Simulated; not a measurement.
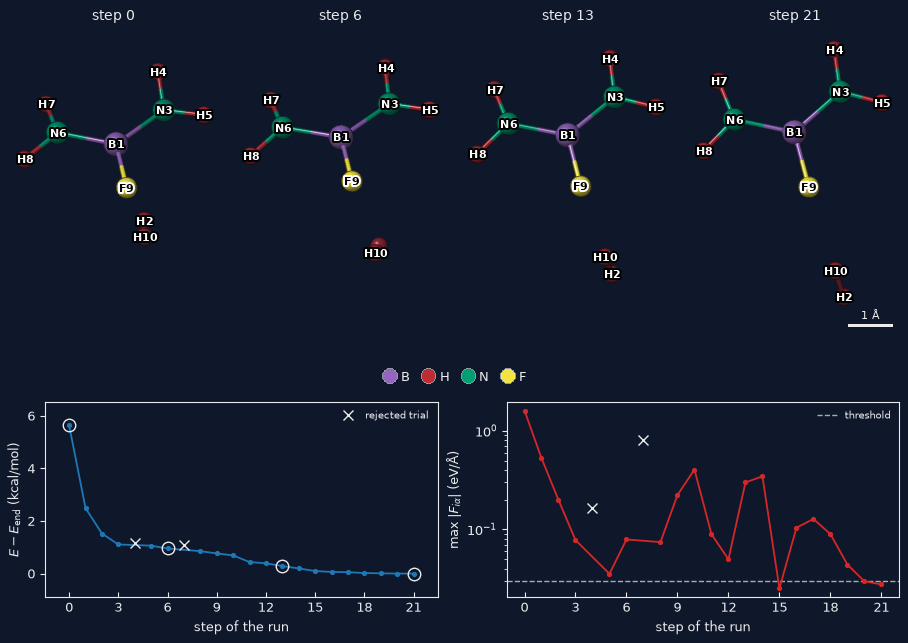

Frames of a relaxation of BN2H6F, marked on the history of the run. A ball-and-stick model, seen face on.

The run was meant to prepare an end point of a later path (reaction) calculation, from a guessed geometry; whether the relaxed structure still is that end point isn't judged here.

Theory: RKS PBE/6-31G*. Settings: no spin polarisation; force threshold 0.03 eV/Å; at most 50 steps.

Question: What happens along the run?

Answer: The atom that moves furthest after the best rigid fit is H2 (1.81 Å). Largest moves by element: H 1.81 Å, F 0.59 Å, N 0.46 Å, B 0.31 Å. Near-neighbour distances that change, for instance: H2–H10 0.711 → 0.752 Å, B1–F9 1.346 → 1.367 Å, B1–N3 1.428 → 1.423 Å. Bond angles that change, for instance: B1–N3–H4 122.1° → 124.5°. The energy falls by 5.63 kcal/mol in 19 accepted moves (21 points after the start). The largest force component goes from 1.6 to 0.028 eV/Å. The line search rejected the trial steps at points 4, 7 of the run, counted from 0. The forces were under the threshold at step 15 (counted from 0), but the run went on from there. From step 0 to 6: H2 moves most (0.69 Å), energy −4.68 kcal/mol. From step 6 to 13: H2 moves most (0.64 Å), energy −0.67 kcal/mol. From step 13 to 21: H2 moves most (0.55 Å), energy −0.29 kcal/mol.

A run of the PBE/6-31G* relaxation behind this (10 atoms in its input) took 54 s of wall time on one thread of Arm Neoverse V1, with a peak memory of 0.13 GiB. The command was `dft run input.yaml --threads 1 --pin off --max-ram 2048MiB --backend cpu --events-out ev --progress --plain --runs-dir out`. The host was shared, so the time is rough. The program was a development build.
